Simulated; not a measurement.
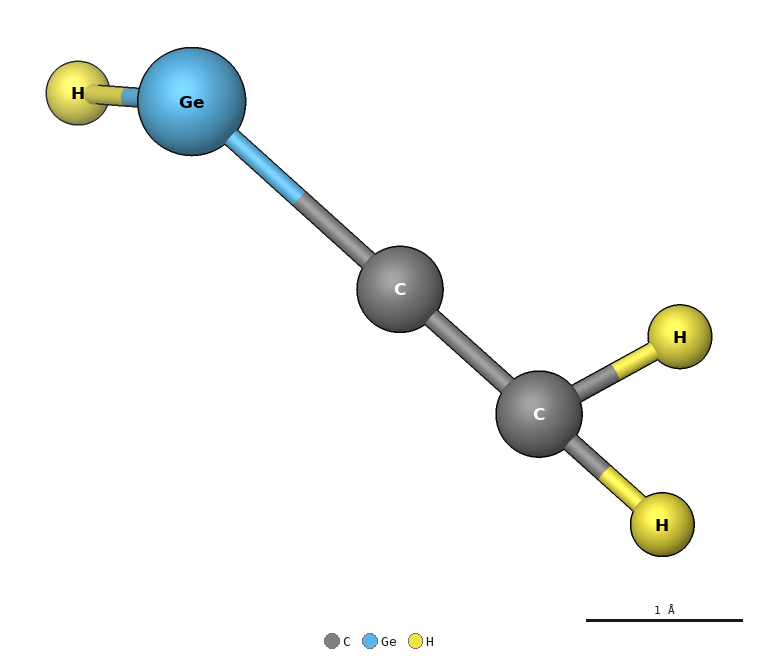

The picture shows the input geometry.

Input:

```yaml
crystal:
  periodic: [false, false, false]
  atoms:
    - {symbol: C, position_ang: [-0.188272, -0.527603, 0.099936]}
    - {symbol: C, position_ang: [-0.597436, -1.645111, 0.318998]}
    - {symbol: Ge, position_ang: [0.419722, 1.153117, -0.224316]}
    - {symbol: H, position_ang: [-0.959992, -2.635667, 0.513348]}
    - {symbol: H, position_ang: [1.823595, 1.327291, -0.779036]}
    - {symbol: H, position_ang: [-0.397500, -1.855475, 1.338495]}
basis:
  gaussian: {orbitals: def2-SVP}
total_charge: 1
hamiltonian: {xc: pbe, dispersion: d4}
relax: {f_tol: 0.03, max_steps: 250}
```

Command:

```sh
dft run in.yaml --threads 2 --pin off --events-out ev --progress --plain --max-ram 4352MiB
```

Result (its end):

```
841 factors; their error is unknown
mean field -58611.77852760 eV, -2153.9431323988 hartree, gradient 2.0e-5 eV, S^2 0.000000; 1 other end points of the search recorded, 0 dependent functions left out
the calculation of the forces begins
reference -58611.77855679 eV, -2153.9431334717 hartree; 23, 23 occupied and 52, 52 virtual orbitals, 841 factors
Total energy: -58611.87092751 eV, -2153.9465280328 hartree
Atom 0 at     0.573839    -0.125190     0.142166 Å, force    -0.007811     0.003195    -0.003229 eV/Å
Atom 1 at    -0.156814    -1.227725     0.450202 Å, force    -0.006975     0.007514    -0.001811 eV/Å
Atom 2 at    -0.833773     0.521286    -0.980851 Å, force    -0.005222    -0.013246     0.004847 eV/Å
Atom 3 at    -1.196365    -1.400199     0.023679 Å, force     0.009037     0.006431    -0.002723 eV/Å
Atom 4 at     1.581262     0.113064     0.513490 Å, force     0.012911    -0.002663     0.005184 eV/Å
Atom 5 at     0.131967    -2.064685     1.118740 Å, force    -0.001940    -0.001232    -0.002268 eV/Å
Dipole moment:     0.094968    -0.161614     0.149493 e Å
```

Time and hardware: the run behind this (6 atoms in its input) took 24 s of wall time on 2 threads of Intel Xeon 6975P-C. The host was shared, and the program was a development build.
